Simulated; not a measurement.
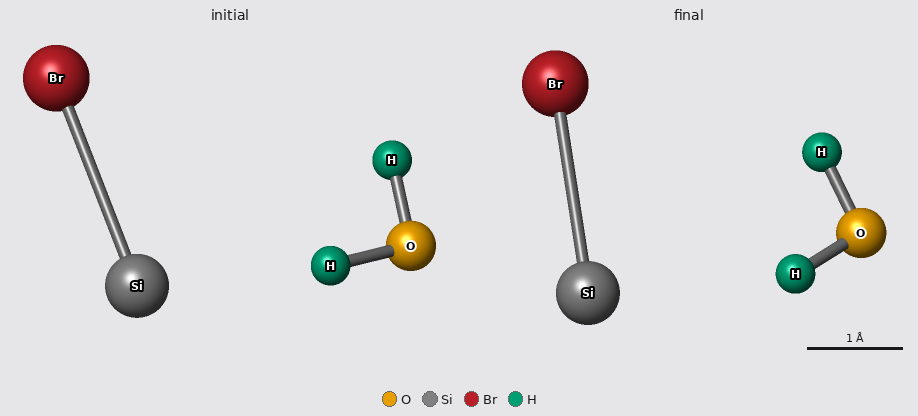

The structure of SiH2OBr (charge −1) before (left) and after (right) a relaxation, at one scale.

Style: ball-and-stick. Shown from a free direction.

Method: RKS PBE0-D4/def2-TZVPD. (force threshold 0.005 eV/Å; at most 200 steps)

What changed between the two?

The largest move after the best rigid fit is that of the Br atom, 0.47 Å. Largest moves by element: Br 0.47 Å, H 0.34 Å, O 0.16 Å, Si 0.14 Å. Among the contacts that change: H–O 1.030 → 0.994 Å, Br–Si 2.414 → 2.383 Å, H–O 0.974 → 0.962 Å. The energy falls by 0.035 eV in 14 accepted moves (16 points after the start). The largest force component goes from 0.74 to 0.0028 eV/Å. The line search rejected the trial steps at points 3, 15 of the run, counted from 0.

Limits of the set-up: the start holds two separate molecules, 2.4 Å apart at their closest, whose relative position is a soft coordinate.

The PBE0-D4/def2-TZVPD run behind this (5 atoms in its input) took 93 s of wall time on 2 threads of Arm Neoverse V1. Command: `dft run in.yaml --threads 2 --pin off --events-out ev --progress --plain --max-ram 4352MiB`. The host was shared, and the program was a development build.
